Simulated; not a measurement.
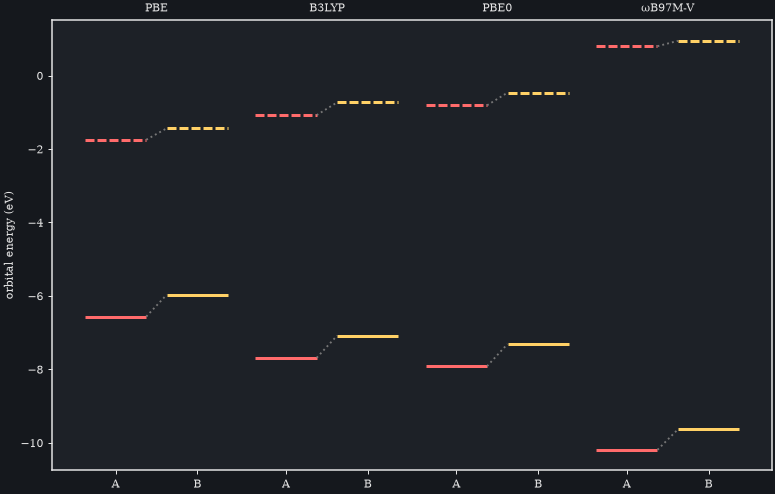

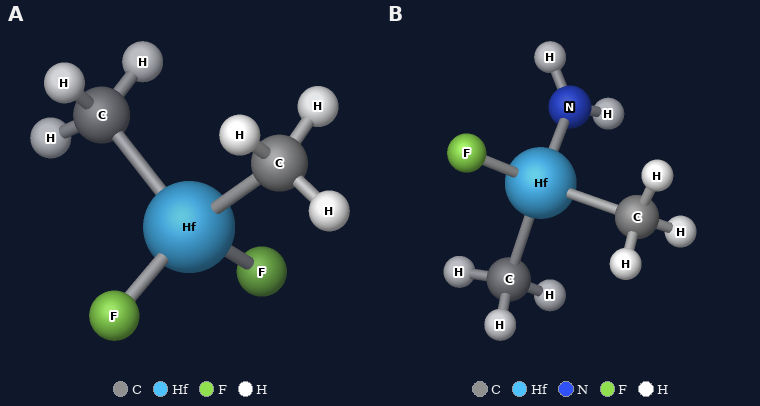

One change: A, C₂H₆F₂Hf (SMILES [CH3][Hf]([CH3])([F])[F]), becomes B, C₂H₈FHfN (SMILES [CH3][Hf]([CH3])([NH2])[F]). F on Hf is replaced by NH₂. HOMO (solid) and LUMO (dashed) computed in def2-TZVPP at PBE0-D4/def2-TZVP geometries, both minima by their frequencies, gas phase. Empty levels above zero depend strongly on the basis.

**What does the change do to HOMO and LUMO?**

PBE: the HOMO rises by 0.59 eV, the LUMO rises by 0.31 eV, and the separation goes from 4.82 to 4.53 eV. B3LYP: the HOMO rises by 0.60 eV, the LUMO rises by 0.35 eV, and the separation goes from 6.61 to 6.35 eV. PBE0: the HOMO rises by 0.60 eV, the LUMO rises by 0.35 eV, and the separation goes from 7.10 to 6.85 eV. ωB97M-V: the HOMO rises by 0.56 eV, the LUMO rises by 0.15 eV, and the separation goes from 10.99 to 10.58 eV.

**Do the functionals agree on the effect?**

They agree on the direction for both levels; the HOMO shift lies between 0.56 and 0.60 eV and the LUMO shift between 0.15 and 0.35 eV, while the separations themselves differ by up to 6.2 eV between functionals.

Note: core potentials past krypton; spin-orbit coupling is left out, and with Hf it can shift these values.
